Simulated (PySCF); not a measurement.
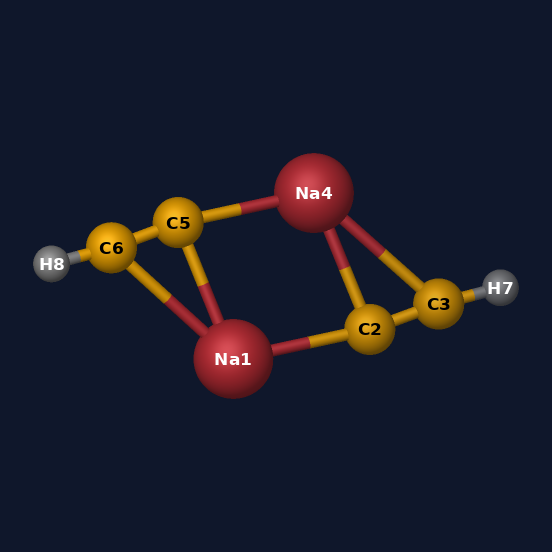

The geometry was computed by an optimisation with PBE0-D3(BJ)/def2-SVP. No frequency run is at hand to confirm it as a minimum. Method: B3LYP/pcJ-1 indirect spin-spin coupling, non-relativistic, gas phase (PySCF 2.14.0). Isotopes: 13C, 1H.

Give the spin–spin coupling constants of these pairs, with the number of bonds between them: C2/C3, C3/H7, C5/C6, C6/H8, C2/H7, C2/C5, C5/H8, C2/C6, C3/C5.

```csv
pair,bonds apart,J (Hz)
"C2, C3",1,81.5
"C3, H7",1,225.5
"C5, C6",1,81.6
"C6, H8",1,225.5
"C2, H7",2,25.1
"C2, C5",2,15.4
"C5, H8",2,25.1
"C2, C6",3,1.0
"C3, C5",3,1.0
```

Time and hardware: the B3LYP/pcJ-1 indirect spin-spin coupling run behind this (8 atoms in its input) took 16 s of wall time on one thread (processor not recorded).
